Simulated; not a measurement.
# CH4AlClO: geometry relaxation (part 2 of 2)

The same run, continued: CH4AlClO; RKS PBE0-D4/def2-TZVP. The geometry is a transition state displaced along its imaginary mode. The reaction was set up to form C2–H4 and to break Al1–C2 and O3–H4 (atoms counted from 1 in the order of the input); sticks are drawn by distance alone.

Geometry of the input (Å):
```
Al -0.7358  0.9284  -0.1102
C  0.5826  -0.6044  0.2040
O  -1.2435  0.1484  -1.4818
H  -0.4677  -0.4553  -1.0258
Cl -0.7339  2.4515  1.2897
H  0.2512  -0.8878  1.1986
H  1.5004  -0.0253  0.2206
H  0.8466  -1.5556  -0.2949
```

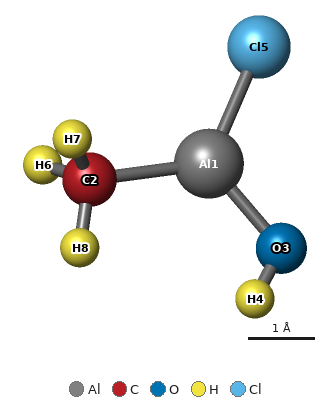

Fig. 1: The geometry at step 7 of the log (ball-and-stick view, seen at a tilt; atoms are numbered from 1 in the order of the input).

```
1054 factors; their error is unknown
mean field -22263.86348262 eV, -818.1818919975 hartree, gradient 4.1e-5 eV, S^2 0.000000; 1 other end points of the search recorded, 0 dependent functions left out
the calculation of the forces begins
reference -22263.86351342 eV, -818.1818931295 hartree; 24, 24 occupied and 136, 136 virtual orbitals, 1054 factors
Total energy: -22263.98624012 eV, -818.1864032527 hartree
Atom 0 at    -0.502976     0.637124    -0.072300 Å, force     0.001466    -0.000893     0.001539 eV/Å
Atom 1 at     0.839033    -0.615519     0.543034 Å, force     0.000576     0.000295     0.000248 eV/Å
Atom 2 at    -1.432726     0.463840    -1.472795 Å, force    -0.001880     0.000605    -0.000210 eV/Å
Atom 3 at    -1.360266    -0.280624    -2.067142 Å, force     0.000407    -0.000954    -0.001206 eV/Å
Atom 4 at    -0.895409     2.377018     1.025209 Å, force     0.000312    -0.000240     0.000028 eV/Å
Atom 5 at     0.609512    -0.956247     1.556712 Å, force    -0.000640     0.000995    -0.000522 eV/Å
Atom 6 at     1.819253    -0.131888     0.588156 Å, force     0.000278    -0.000489     0.000589 eV/Å
Atom 7 at     0.923481    -1.493705    -0.100774 Å, force    -0.000520     0.000680    -0.000466 eV/Å
Dipole moment:     0.262940    -0.552452    -0.163413 e Å
```

## Trajectory as extended XYZ (Å, eV, eV/Å), 12 frames, from step=1 to step=12
```
8
Properties=species:S:1:pos:R:3:forces:R:3 step=1 energy=-22261.82982
Al   -0.7358    0.9284   -0.1102    0.8300  -0.5213   0.6137
C     0.5826   -0.6044    0.2040    0.3435   0.2942   0.7597
O    -1.2435    0.1484   -1.4818    0.1711  -0.3506  -0.1052
H    -0.4677   -0.4553   -1.0258   -1.5583  -0.0181  -2.0328
Cl   -0.7339    2.4515    1.2897   -0.2053   0.1854  -0.1012
H     0.2512   -0.8878    1.1986    0.4768  -0.0797   0.5551
H     1.5004   -0.0253    0.2206    0.4956  -0.0590   0.5409
H     0.8466   -1.5556   -0.2949   -0.5533   0.5491  -0.2302
8
Properties=species:S:1:pos:R:3:forces:R:3 step=2 energy=-22262.52989
Al   -0.7133    0.8900   -0.1134    0.9461  -0.1470   1.0822
C     0.6210   -0.5687    0.2870    0.4101   0.0313   0.6331
O    -1.3022    0.1976   -1.5167    1.3486  -1.2634   0.6276
H    -0.5522   -0.4745   -1.1483   -2.2122   0.6534  -2.3052
Cl   -0.7982    2.4739    1.2244   -0.2504   0.1941  -0.1477
H     0.4045   -0.9494    1.3009    0.1110   0.0180  -0.2757
H     1.6200   -0.1039    0.3449   -0.1874  -0.1873  -0.0221
H     0.7203   -1.4649   -0.3786   -0.1658   0.7010   0.4078
8
Properties=species:S:1:pos:R:3:forces:R:3 step=3 energy=-22263.14132
Al   -0.6524    0.8422   -0.0790    0.4886   0.0947   0.7250
C     0.6572   -0.5551    0.3480    0.2337  -0.0710   0.2369
O    -1.3260    0.2345   -1.5114    0.9051  -0.6999   0.5416
H    -0.6588   -0.4972   -1.3096   -1.4766   0.3972  -1.5627
Cl   -0.8388    2.4917    1.1873   -0.2033   0.0295  -0.2392
H     0.4716   -0.9760    1.3388   -0.0546  -0.0908   0.0434
H     1.6673   -0.1416    0.3970    0.0852   0.0104  -0.0696
H     0.6799   -1.3985   -0.3712    0.0219   0.3299   0.3246
8
Properties=species:S:1:pos:R:3:forces:R:3 step=4 energy=-22263.49860
Al   -0.5980    0.8061   -0.0393   -0.0856   0.1283  -0.0106
C     0.6925   -0.5590    0.3899    0.5278  -0.1773   0.5680
O    -1.3404    0.2758   -1.4958    0.0183   0.6639   0.6421
H    -0.7764   -0.5026   -1.4646   -0.2741  -0.6139  -0.9227
Cl   -0.8749    2.5045    1.1519   -0.1225  -0.0754  -0.2267
H     0.4954   -0.9993    1.3821    0.1229   0.0903  -0.2625
H     1.7147   -0.1472    0.4200   -0.2263  -0.1548   0.0329
H     0.6869   -1.3782   -0.3442    0.0395   0.1389   0.1795
8
Properties=species:S:1:pos:R:3:forces:R:3 step=5 energy=-22263.72066
Al   -0.5722    0.7688   -0.0368   -0.0841   0.1215   0.1575
C     0.7312   -0.5696    0.4372    0.3585  -0.1657   0.2180
O    -1.3997    0.3296   -1.4661    0.2374   0.2471   0.3733
H    -0.8714   -0.4583   -1.6349   -0.3838  -0.2692  -0.6673
Cl   -0.8972    2.4886    1.1068   -0.0812  -0.0298  -0.1362
H     0.5398   -1.0014    1.4279    0.0472   0.0742  -0.1064
H     1.7512   -0.1635    0.4541   -0.1250  -0.0651   0.0411
H     0.7183   -1.3941   -0.2881    0.0309   0.0869   0.1200
8
Properties=species:S:1:pos:R:3:forces:R:3 step=6 energy=-22263.86422
Al   -0.5252    0.7289    0.0010   -0.3243   0.1878  -0.1792
C     0.7818   -0.5929    0.4839    0.2295  -0.1327   0.3484
O    -1.4115    0.3999   -1.4227    0.5497  -0.4902   0.0452
H    -1.0026   -0.4086   -1.7774   -0.5513   0.4165  -0.1676
Cl   -0.9740    2.4961    1.0135    0.0284   0.0216   0.0718
H     0.5926   -1.0346    1.4745    0.0882   0.1186  -0.2271
H     1.8025   -0.1933    0.4848   -0.0917  -0.0575   0.0551
H     0.7363   -1.3956   -0.2574    0.0714  -0.0641   0.0533
8
Properties=species:S:1:pos:R:3:forces:R:3 step=7 energy=-22263.93960
Al   -0.5115    0.6941   -0.0333   -0.3036   0.1719  -0.0980
C     0.8087   -0.5972    0.5153    0.1469  -0.1481   0.1208
O    -1.4342    0.4395   -1.4476    0.4651  -0.4355   0.0089
H    -1.1343   -0.3528   -1.9172   -0.3495   0.3760   0.0153
Cl   -0.9637    2.4397    1.0288    0.0409  -0.0280   0.0114
H     0.6218   -0.9884    1.5230    0.0205   0.1056  -0.1000
H     1.8249   -0.1899    0.5053   -0.0621   0.0096   0.0386
H     0.7882   -1.4450   -0.1742    0.0418  -0.0514   0.0030
8
Properties=species:S:1:pos:R:3:forces:R:3 step=8 energy=-22263.94062
Al   -0.5641    0.6411    0.0055    0.5109  -0.2711  -0.4373
C     0.8217   -0.6274    0.5199   -0.3009   0.3507   0.2525
O    -1.3632    0.4517   -1.4666   -0.2988  -0.0759  -0.2023
H    -1.2875   -0.3142   -2.0399    0.0181   0.2097   0.2097
Cl   -0.9015    2.4213    1.0378   -0.0838   0.0127   0.0991
H     0.6206   -0.9472    1.5428    0.1431  -0.1708   0.1282
H     1.7902   -0.1230    0.5240    0.0652   0.0021   0.0181
H     0.8837   -1.5023   -0.1234   -0.0539  -0.0574  -0.0679
8
Properties=species:S:1:pos:R:3:forces:R:3 step=9 energy=-22263.98477
Al   -0.5104    0.6355   -0.0665   -0.0160   0.0093  -0.0045
C     0.8308   -0.6126    0.5507    0.1033  -0.1174   0.0021
O    -1.4213    0.4645   -1.4795   -0.0119   0.0352   0.0282
H    -1.3548   -0.2753   -2.0794    0.0141  -0.0175   0.0020
Cl   -0.9029    2.3766    1.0295   -0.0105  -0.0029  -0.0088
H     0.6365   -0.9587    1.5704   -0.0362   0.0594  -0.0223
H     1.8159   -0.1352    0.5653   -0.0199   0.0231   0.0127
H     0.9062   -1.4948   -0.0904   -0.0229   0.0109  -0.0095
8
Properties=species:S:1:pos:R:3:forces:R:3 step=10 energy=-22263.98602
Al   -0.5051    0.6380   -0.0660   -0.0034  -0.0015  -0.0127
C     0.8373   -0.6164    0.5451   -0.0086   0.0114   0.0079
O    -1.4266    0.4636   -1.4721   -0.0040  -0.0004   0.0018
H    -1.3521   -0.2808   -2.0664    0.0018   0.0028   0.0052
Cl   -0.9033    2.3818    1.0230    0.0030  -0.0049   0.0052
H     0.6200   -0.9599    1.5604   -0.0069   0.0084  -0.0038
H     1.8186   -0.1341    0.5788    0.0075  -0.0047  -0.0001
H     0.9112   -1.4923   -0.1027    0.0106  -0.0113  -0.0035
8
Properties=species:S:1:pos:R:3:forces:R:3 step=11 energy=-22263.98618
Al   -0.5047    0.6372   -0.0713    0.0103   0.0014   0.0136
C     0.8377   -0.6157    0.5433   -0.0047   0.0058   0.0003
O    -1.4319    0.4637   -1.4732   -0.0050  -0.0049  -0.0083
H    -1.3560   -0.2818   -2.0661   -0.0029   0.0037  -0.0001
Cl   -0.8951    2.3779    1.0259   -0.0018  -0.0022  -0.0020
H     0.6121   -0.9572    1.5575   -0.0043   0.0031  -0.0005
H     1.8174   -0.1310    0.5853    0.0052  -0.0015   0.0000
H     0.9204   -1.4931   -0.1014    0.0033  -0.0053  -0.0029
8
Properties=species:S:1:pos:R:3:forces:R:3 step=12 energy=-22263.98621
Al   -0.5030    0.6371   -0.0723    0.0015  -0.0009   0.0015
C     0.8390   -0.6155    0.5430    0.0006   0.0003   0.0002
O    -1.4327    0.4638   -1.4728   -0.0019   0.0006  -0.0002
H    -1.3603   -0.2806   -2.0671    0.0004  -0.0010  -0.0012
Cl   -0.8954    2.3770    1.0252    0.0003  -0.0002   0.0000
H     0.6095   -0.9562    1.5567   -0.0006   0.0010  -0.0005
H     1.8193   -0.1319    0.5882    0.0003  -0.0005   0.0006
H     0.9235   -1.4937   -0.1008   -0.0005   0.0007  -0.0005
```

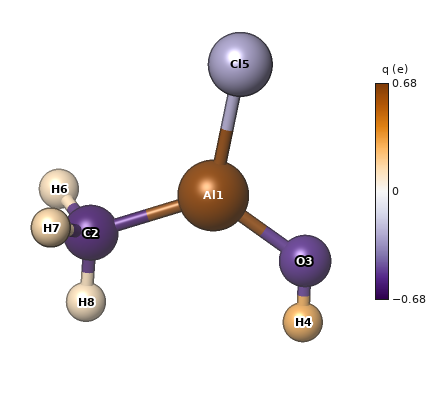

Fig. 2: Mulliken charges, as the colour of each atom (ball-and-stick view, seen at a tilt; atoms are numbered from 1 in the order of the input). By element: Al +0.65, C −0.61, O −0.53, H +0.14 to +0.31 and Cl −0.28 e.

## Summary

| quantity | value |
| --- | --- |
| outcome | converged |
| total energy | −22263.9862 eV |
| mean-field energy | −22263.8635 eV |
| dispersion energy | −0.1227 eV |
| SCF solution under orbital rotations | stable |
| largest force (length of the vector) at the end | 0.002 eV/Å |
| dipole moment | 3.04 D |
| hardware | 4 threads of Arm Neoverse V1, 23 GiB of memory available, shared host |
| wall time | 29 s (CPU time 1.7 min) |
| peak memory | 0.34 GiB |
